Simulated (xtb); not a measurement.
## Energy and gradient calculation, with input and output: CH₃AlO

- system: CH₃AlO (Al(CO)H3)
- method: GFN0-xTB (xtb 6.7.1)

A bond length was changed on purpose from its optimised value.

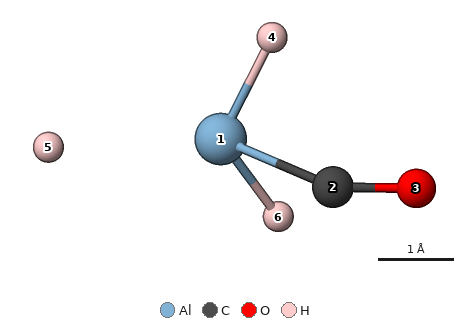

**Figure 1.** The structure as given in the input (ball-and-stick view, seen at a tilt; atoms are numbered from 1 in the order of the input). Sticks mark near contacts.

## The input (mol.xyz)
```
6
CH3AlO
Al     0.09188    -0.41122    -0.17176
C      0.47019     0.05575     1.83374
O      0.87402    -0.40210     2.77928
H      1.65625    -0.59250    -0.09410
H     -0.78232     0.78495    -1.95356
H     -0.85307    -1.42844     0.57596
```

## File .CHRG
```
0
```

## File .UHF
```
0
```

Run on 1 thread of Intel Xeon @ 2.90GHz (Ice Lake), 16 GiB of memory available, shared host.

Command:
```bash
xtb mol.xyz --grad --json --gfn 0 -P 1 > out.txt
```

## What the program printed
```
* xtb version 6.7.1
   ID    Z sym.   atoms
    1   13 Al     1
    2    6 C      2
    3    8 O      3
    4    1 H      4-6

           -------------------------------------------------
          |                Calculation Setup                |
           -------------------------------------------------

          program call               : xtb mol.xyz --grad --json --gfn 0 -P 1
          coordinate file            : mol.xyz
          omp threads                :                     1

molecular fragmentation (1/2 indicates fragments):
111121
# atoms in fragment 1/2:     5     1
 fragment masses (1/2) :       57.01        1.01
CMA distance (Bohr)    :   6.528
constraining FC (au)   :  0.0500

           -------------------------------------------------
          |                 G F N 0 - x T B                 |
           -------------------------------------------------

      * Hamiltonian:
        H0-scaling (s, p, d)           2.000000    2.486800    2.270000
        zeta-weighting                 1.000000
      * Dispersion:
        s8                             2.850000
        a1                             0.800000
        a2                             4.600000
        s9                             0.000000
      * Repulsion:
        kExp                           1.500000
        rExp                           1.000000
      * Coulomb:
        alpha                          0.000000
        third order                    atomic
        anisotropic                    false
      * Polar bond correction:
        rad-shift                      0.053700
        strength                      -0.012900
        en-exp                         3.484700
        en-scale                       0.509700

          ...................................................
          :                      SETUP                      :
          :.................................................:
          :  # basis functions                  24          :
          :  # atomic orbitals                  23          :
          :  # shells                           13          :
          :  # electrons                        16          :
          :  electronic temp.          300.0000000     K    :
          :  accuracy                    1.0000000          :
          :  -> integral cutoff          0.2500000E+02      :
          :  -> integral neglect         0.1000000E-07      :
          ...................................................
  Checking positiv definite overlap ...  done.

         #    Occupation            Energy/Eh            Energy/eV
      -------------------------------------------------------------
         1        2.0000           -0.7030111             -19.1299
         2        2.0000           -0.5679094             -15.4536
         3        2.0000           -0.5248213             -14.2811
         4        2.0000           -0.5230712             -14.2335
         5        2.0000           -0.4907286             -13.3534
         6        2.0000           -0.4906027             -13.3500
         7        2.0000           -0.4836368             -13.1604
         8        2.0000           -0.4469748             -12.1628 (HOMO)
         9                         -0.2835321              -7.7153 (LUMO)
        10                         -0.2621611              -7.1338
        11                         -0.2458483              -6.6899
        12                         -0.1699677              -4.6251
        13                         -0.1529263              -4.1613
       ...                                ...                  ...
        23                          1.7318461              47.1259
      -------------------------------------------------------------
                  HL-Gap            0.1634427 Eh            4.4475 eV
             Fermi-level            0.0000000 Eh            0.0000 eV

 EHT (total)                   0 d,  0 h,  0 min,  0.001 sec
 EHT setup                      ...        0 min,  0.000 sec (  2.974%)
 Coordination number            ...        0 min,  0.000 sec (  1.979%)
 EEQ model density              ...        0 min,  0.000 sec (  1.871%)
 D4 Dispersion                  ...        0 min,  0.000 sec (  7.275%)
 Integral evaluation            ...        0 min,  0.000 sec ( 27.839%)
 Cholesky factorization         ...        0 min,  0.000 sec (  1.349%)
 Zeroth order Hamiltonian       ...        0 min,  0.000 sec ( 11.946%)
 Gradient calculation           ...        0 min,  0.000 sec ( 37.272%)

         :::::::::::::::::::::::::::::::::::::::::::::::::::::
         ::                     SUMMARY                     ::
         :::::::::::::::::::::::::::::::::::::::::::::::::::::
         :: total energy              -8.454818089104 Eh    ::
         :: gradient norm              0.094507046812 Eh/a0 ::
         :: HOMO-LUMO gap              4.447502873526 eV    ::
         ::.................................................::
         :: H0 energy                 -8.461511767265 Eh    ::
         :: repulsion energy           0.074507965643 Eh    ::
         :: electrostat energy        -0.054837560275 Eh    ::
         :: -> Gsolv                   0.000000000000 Eh    ::
         ::    -> Gsasa                0.000000000000 Eh    ::
         ::    -> Gshift               0.000000000000 Eh    ::
         :: dispersion energy         -0.000955077179 Eh    ::
         :: short-range corr.         -0.012021650028 Eh    ::
         :: add. restraining           0.000000000000 Eh    ::
         :: total charge               0.000000000000 e     ::
         :::::::::::::::::::::::::::::::::::::::::::::::::::::

           -------------------------------------------------
          |                Property Printout                |
           -------------------------------------------------

    * Orbital Energies and Occupations

         #    Occupation            Energy/Eh            Energy/eV
      -------------------------------------------------------------
         1        2.0000           -0.7030111             -19.1299
         2        2.0000           -0.5679094             -15.4536
         3        2.0000           -0.5248213             -14.2811
         4        2.0000           -0.5230712             -14.2335
         5        2.0000           -0.4907286             -13.3534
         6        2.0000           -0.4906027             -13.3500
         7        2.0000           -0.4836368             -13.1604
         8        2.0000           -0.4469748             -12.1628 (HOMO)
         9                         -0.2835321              -7.7153 (LUMO)
        10                         -0.2621611              -7.1338
        11                         -0.2458483              -6.6899
        12                         -0.1699677              -4.6251
        13                         -0.1529263              -4.1613
        14                         -0.1367449              -3.7210
        15                         -0.0968970              -2.6367
        16                         -0.0938316              -2.5533
        17                         -0.0590657              -1.6073
        18                         -0.0524852              -1.4282
        19                          0.1144097               3.1132
       ...                                ...                  ...
        23                          1.7318461              47.1259
      -------------------------------------------------------------
                  HL-Gap            0.1634427 Eh            4.4475 eV
             Fermi-level            0.0000000 Eh            0.0000 eV

     #   Z          covCN         q      C6AA      α(0)
     1  13 Al       2.579     0.276   141.545    23.253
     2   6 C        1.670     0.130    28.857     8.700
     3   8 O        0.856    -0.408    21.776     6.262
     4   1 H        0.874     0.006     2.964     2.696
     5   1 H        0.016    -0.010     8.072     5.195
     6   1 H        0.874     0.006     2.963     2.695

 Mol. C6AA /au·bohr⁶  :        779.240039
 Mol. C8AA /au·bohr⁸  :      34744.796897
 Mol. α(0) /au        :         48.798966

Wiberg/Mayer (AO) data.
largest (>0.10) Wiberg bond orders for each atom

 ---------------------------------------------------------------------------
     #   Z sym  total        # sym  WBO       # sym  WBO       # sym  WBO
 ---------------------------------------------------------------------------
     1  13 Al   3.301 --     4 H    0.886     6 H    0.886     5 H    0.797
                             2 C    0.669
     2   6 C    3.464 --     3 O    2.778     1 Al   0.669
     3   8 O    2.872 --     2 C    2.778
     4   1 H    0.906 --     1 Al   0.886
     5   1 H    0.808 --     1 Al   0.797
     6   1 H    0.906 --     1 Al   0.886
 ---------------------------------------------------------------------------

Topologies differ in total number of bonds
Writing topology from bond orders to xtbtopo.mol

 dipole moment from electron density (au)
     X       Y       Z
   0.8630  -0.1873   3.0040  total (Debye):    7.959

           -------------------------------------------------
          | TOTAL ENERGY               -8.454818089104 Eh   |
          | GRADIENT NORM               0.094507046812 Eh/α |
          | HOMO-LUMO GAP               4.447502873526 eV   |
           -------------------------------------------------

------------------------------------------------------------------------
------------------------------------------------------------------------
 total:
 *  cpu-time:     0 d,  0 h,  0 min,  0.009 sec
 * ratio c/w:     1.000 speedup
 SCF:
 *  cpu-time:     0 d,  0 h,  0 min,  0.001 sec
 * ratio c/w:     1.000 speedup
```

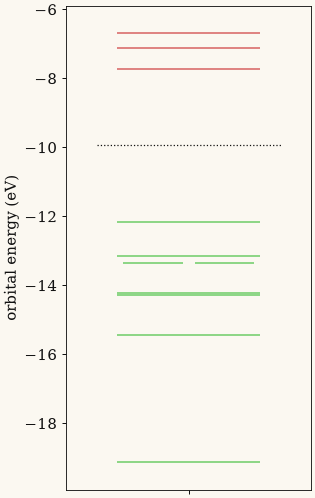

**Figure 2.** Orbital energies near the frontier; the dotted line parts filled from empty levels, and levels within 0.02 eV of each other stand side by side. Highest filled −12.16 eV, lowest empty −7.72 eV, 4.44 eV apart.

## Key numbers

```tsv
quantity	value
outcome	converged
electrons treated	16
total energy	−8.454818 hartree
dispersion energy	−0.000955 hartree
basis functions	24
largest force	2.937 eV/Å
HOMO	−12.16 eV
LUMO	−7.72 eV
dipole moment	7.96 D
peak memory	0.07 GiB
```
